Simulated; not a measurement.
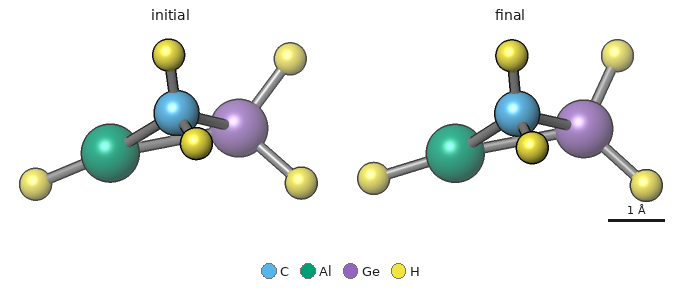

The structure of CH$_{5}$AlGe before (left) and after (right) a relaxation, at one scale.

The picture is a ball-and-stick view, seen from a free direction.

All numbers below come from an electronic-structure code, RKS PBE0-D4/def2-TZVP. Set-up: force threshold 0.005 eV/Å; at most 200 steps.

Question: What changed between the two?

Answer: The largest move after the best rigid fit is that of an H atom, 0.27 Å. By element the largest moves are H 0.27 Å, Ge 0.25 Å, Al 0.15 Å, C 0.04 Å. Near-neighbour distances that change, for instance: C–Ge 2.233 → 2.047 Å, Al–Ge 2.428 → 2.367 Å, Ge–H 1.559 → 1.539 Å, Al–H 1.569 → 1.582 Å. Among the angles between lasting bonds that change: Ge–Al–H 142.6° → 159.7°, H–Ge–H 96.1° → 109.6°, C–Al–H 157.0° → 144.5°. Over 9 accepted moves (10 points after the start) the energy falls by 6.67 kcal/mol. Largest force component: 1.2 eV/Å at the start, 0.0017 eV/Å at the end. The line search rejected the trial step at point 4 of the run, counted from 0.

Timing: the PBE0-D4/def2-TZVP relaxation behind this (8 atoms in its input) took 52 s (wall time) on 2 threads of Intel Xeon Platinum 8259CL. The command was `dft run in.yaml --threads 2 --pin off --events-out ev --progress --plain --max-ram 4352MiB`. The host was shared, so the time is rough. The program was a development build.
